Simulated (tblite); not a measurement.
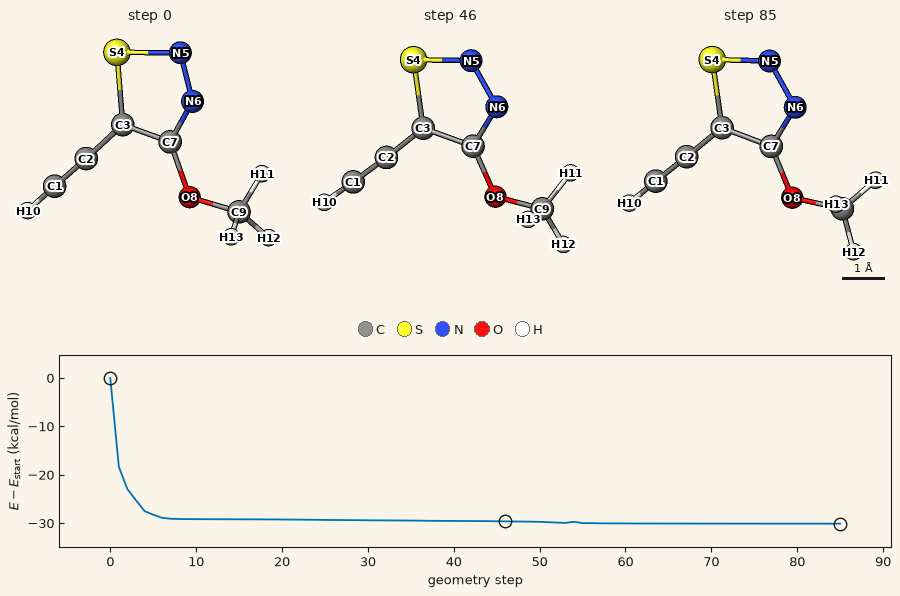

Frames of a relaxation of C5H4N2OS, marked on the history of the run. A ball-and-stick model, seen at a tilt.

Method: GFN2-xTB geometry optimisation, gas phase (tblite). 

> Describe the path.

H13 moves most after the best rigid fit: 0.80 Å. By element the largest moves are H 0.80 Å, N 0.33 Å, S 0.23 Å, C 0.14 Å, O 0.08 Å. Near-neighbour distances that change, for instance: S4–N5 1.808 → 1.644 Å, C7–O8 1.405 → 1.335 Å, C3–S4 1.788 → 1.723 Å, N6–C7 1.275 → 1.339 Å. Among the angles between lasting bonds that change: N5–N6–C7 133.7° → 114.8°, S4–N5–N6 98.0° → 113.9°, O8–C9–H12 112.5° → 105.7°. Groups turn about O8–C9 by about 45°. Over 85 geometry steps the energy falls by 30.1 kcal/mol. From step 0 to 46: H13 moves most (0.44 Å), energy −29.6 kcal/mol. From step 46 to 85: H11 moves most (0.45 Å), energy −0.47 kcal/mol.

Timing: the GFN2-xTB geometry optimisation behind this (13 atoms in its input) needed 0.43 s (wall time) on one thread of Arm Neoverse V2, with a peak memory of 0.18 GiB. The host was shared with other jobs, which can slow a run.
